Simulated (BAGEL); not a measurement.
**UHF/3-21G (density fitting with qzvpp-jkfit) run of BNH3 (SMILES B[NH])**

Aim: the vertical doublet–quartet gap of BNH3 at UHF/3-21G (density fitting with qzvpp-jkfit), from 2 runs. 

Program for the calculation: BAGEL 1.2.2.

17 further runs of the same task are left out: 17 set aside as unsound or not needed.

## Step 1: The system as given

The species is BNH3 (5 atoms), meant as a doublet with charge 0. SMILES: `B[NH]`. The coordinates come from a PBE0-D4/def2-TZVP relaxation.

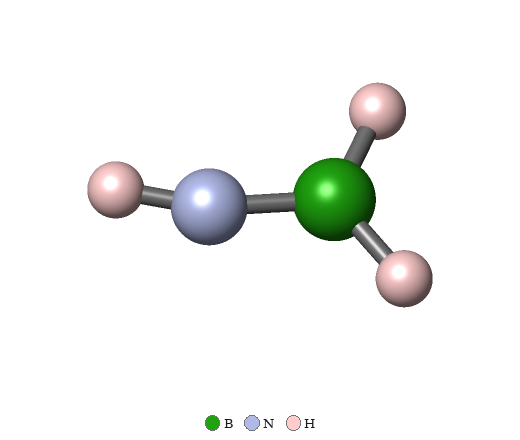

The structure, seen from a chosen angle (boron green, nitrogen light blue, hydrogen pink).

## Step 2: A single-point energy at UHF/3-21G (density fitting with qzvpp-jkfit)

job.json reads:

```json
{ "bagel" : [

{
  "title" : "molecule",
  "basis" : "3-21g",
  "df_basis" : "qzvpp-jkfit",
  "angstrom" : true,
  "geometry" : [
    { "atom" : "B", "xyz" : [      -0.310800,      -0.370100,      -0.091600 ] },
    { "atom" : "N", "xyz" : [       0.531200,       0.655200,      -0.019800 ] },
    { "atom" : "H", "xyz" : [      -0.414800,      -1.107400,       0.862500 ] },
    { "atom" : "H", "xyz" : [      -0.964100,      -0.573100,      -1.081900 ] },
    { "atom" : "H", "xyz" : [       1.208400,       1.321700,       0.289300 ] }
  ]
},

{ "title" : "uhf", "nopen" : 1 },

{ "title" : "print", "file" : "orbitals.molden", "orbitals" : true }

]}
```

Command:

```console
$ BAGEL_NUM_THREADS=1 BAGEL job.json > job.out
```

The program printed:

```text
* using 1 threads per process

  ===============================================================
  ===============================================================

  *** Geometry ***

  { "atom" : "B", "xyz" : [     -0.587327,     -0.699388,     -0.173099 ] },
  { "atom" : "N", "xyz" : [      1.003823,      1.238149,     -0.037417 ] },
  { "atom" : "H", "xyz" : [     -0.783858,     -2.092683,      1.629889 ] },
  { "atom" : "H", "xyz" : [     -1.821885,     -1.083002,     -2.044495 ] },
  { "atom" : "H", "xyz" : [      2.283545,      2.497651,      0.546698 ] },

  Number of auxiliary basis functions:      206

  Since a DF basis is specified, we compute 2- and 3-index integrals:
    o Being stored without compression. Storage requirement is 0.001 GB

  Number of basis functions:       24
  Number of electrons      :       15

    * METHOD: MOLECULE                             0.03

  *** Open-shell HF ***

  === Nuclear Repulsion ===
    27.1481358065

      * DIIS with orbital gradients will be used.

  === UHF iteration (3-21g) ===
      0        -80.25630819          0.09281783           0.00
      1        -80.33566025          0.06298900           0.00
      2        -80.37080421          0.03963982           0.00
      3        -80.38905339          0.00666148           0.00
      4        -80.39302315          0.00152399           0.00
      5        -80.39339160          0.00028568           0.00
      6        -80.39346100          0.00008051           0.00
      7        -80.39348099          0.00005598           0.00
      8        -80.39349519          0.00003658           0.00
      9        -80.39350155          0.00001084           0.00
     10        -80.39350168          0.00000447           0.00
     11        -80.39350182          0.00000279           0.00
     12        -80.39350189          0.00000123           0.00
     13        -80.39350190          0.00000021           0.00
     14        -80.39350190          0.00000006           0.00
     15        -80.39350190          0.00000003           0.00
     16        -80.39350190          0.00000002           0.00
     17        -80.39350190          0.00000001           0.00
     18        -80.39350190          0.00000001           0.00
    * SCF iteration converged.

    * S^2 (UHF) is 0.7780

    * Permanent dipole moment:
           (   -0.527055,    -0.555759,    -0.182527) a.u.

    * METHOD: UHF                                  0.08

    * METHOD: PRINT                                0.00

  ===============================================================
```

Run time: 0.24 s. Hardware: 1 thread of Arm Neoverse V1, shared host.

## Step 3: The quartet

calc.json reads:

```json
{ "bagel" : [

{
  "title" : "molecule",
  "basis" : "3-21g",
  "df_basis" : "qzvpp-jkfit",
  "angstrom" : "true",
  "geometry" : [
    { "atom" : "B", "xyz" : [   -0.310800,   -0.370100,   -0.091600 ] },
    { "atom" : "N", "xyz" : [    0.531200,    0.655200,   -0.019800 ] },
    { "atom" : "H", "xyz" : [   -0.414800,   -1.107400,    0.862500 ] },
    { "atom" : "H", "xyz" : [   -0.964100,   -0.573100,   -1.081900 ] },
    { "atom" : "H", "xyz" : [    1.208400,    1.321700,    0.289300 ] }
  ]
},
{
  "title" : "uhf",
  "nopen" : 3
},
{
  "title" : "print",
  "file" : "orbitals.molden",
  "orbitals" : "true"
}

]}
```

Command:

```console
$ BAGEL_NUM_THREADS=1 BAGEL calc.json > calc.out
```

The program printed:

```text
* using 1 threads per process

  ===============================================================
  ===============================================================

  *** Geometry ***

  { "atom" : "B", "xyz" : [     -0.587327,     -0.699388,     -0.173099 ] },
  { "atom" : "N", "xyz" : [      1.003823,      1.238149,     -0.037417 ] },
  { "atom" : "H", "xyz" : [     -0.783858,     -2.092683,      1.629889 ] },
  { "atom" : "H", "xyz" : [     -1.821885,     -1.083002,     -2.044495 ] },
  { "atom" : "H", "xyz" : [      2.283545,      2.497651,      0.546698 ] },

  Number of auxiliary basis functions:      206

  Since a DF basis is specified, we compute 2- and 3-index integrals:
    o Being stored without compression. Storage requirement is 0.001 GB

  Number of basis functions:       24
  Number of electrons      :       15

    * METHOD: MOLECULE                             0.03

  *** Open-shell HF ***

  === Nuclear Repulsion ===
    27.1481358065

      * DIIS with orbital gradients will be used.

  === UHF iteration (3-21g) ===
      0        -80.14171935          0.04356726           0.00
      1        -80.18078052          0.01129560           0.00
      2        -80.18755360          0.00610291           0.00
      3        -80.19045121          0.00422525           0.00
      4        -80.19238175          0.00248284           0.00
      5        -80.19348951          0.00031014           0.00
      6        -80.19354405          0.00015377           0.00
      7        -80.19356143          0.00004215           0.00
      8        -80.19356433          0.00002057           0.00
      9        -80.19356499          0.00000668           0.00
     10        -80.19356501          0.00000212           0.00
     11        -80.19356501          0.00000113           0.00
     12        -80.19356501          0.00000048           0.00
     13        -80.19356501          0.00000017           0.00
     14        -80.19356501          0.00000006           0.00
     15        -80.19356501          0.00000003           0.00
     16        -80.19356501          0.00000001           0.00
    * SCF iteration converged.

    * S^2 (UHF) is 3.7745

    * Permanent dipole moment:
           (   -1.337406,    -1.520653,    -0.285313) a.u.

    * METHOD: UHF                                  0.08

    * METHOD: PRINT                                0.00

  ===============================================================
```

Run time: 0.22 s. Hardware: 1 thread of Arm Neoverse V1, shared host.

## Step 4: Summary of results

Level: UHF/3-21G (density fitting with qzvpp-jkfit).

| quantity | value |
| --- | --- |
| doublet: total energy | -80.39350 Eh |
| doublet: dipole moment | 2.00 D |
| doublet: ⟨S²⟩ | 0.778 |
| quartet: total energy | -80.19357 Eh |
| quartet: dipole moment | 5.20 D |
| quartet: ⟨S²⟩ | 3.775 |
| vertical energy of the quartet above the doublet | 5.441 eV |

**Reading.** At this shape the quartet lies 5.44 eV (525 kJ/mol) above the doublet.
